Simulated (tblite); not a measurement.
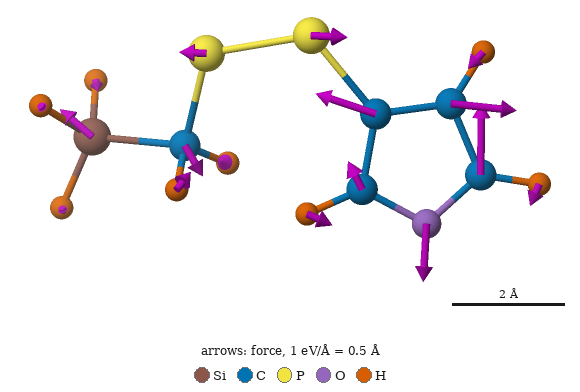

Starting geometry of C$_{5}$H$_{8}$OP$_{2}$Si with the computed forces as purple arrows. Style: ball-and-stick. Shown at a tilt.

Method: GFN2-xTB geometry optimisation, gas phase (tblite 0.8.0). 

Question: Is this structure relaxed? If not, where do the atoms go?

Answer: It isn't relaxed: the largest force vector, on a C atom, is 2.61 eV/Å. The final displacements have little in common with the starting forces (cosine between the two patterns 0.03). The energy falls by 15.5 kcal/mol in 212 geometry steps. An H atom moves most after the best rigid fit: 2.60 Å. By element the largest moves are H 2.60 Å, Si 1.48 Å, C 1.47 Å, P 1.23 Å, O 0.36 Å. Among the contacts that change: C–C 1.376 → 1.425 Å, P–P 1.994 → 2.040 Å, C–Si 1.872 → 1.912 Å, C–C 1.393 → 1.357 Å. Among the angles between lasting bonds that change: O–C–H 129.0° → 117.2°, O–C–H 128.3° → 117.8°, P–P–C 115.8° → 105.4°. Among other motions, torsion angles change about C–P by about 70°, C–P by about 50°. The run took 1.8 s on 1 thread of Arm Neoverse V2, on a shared host.
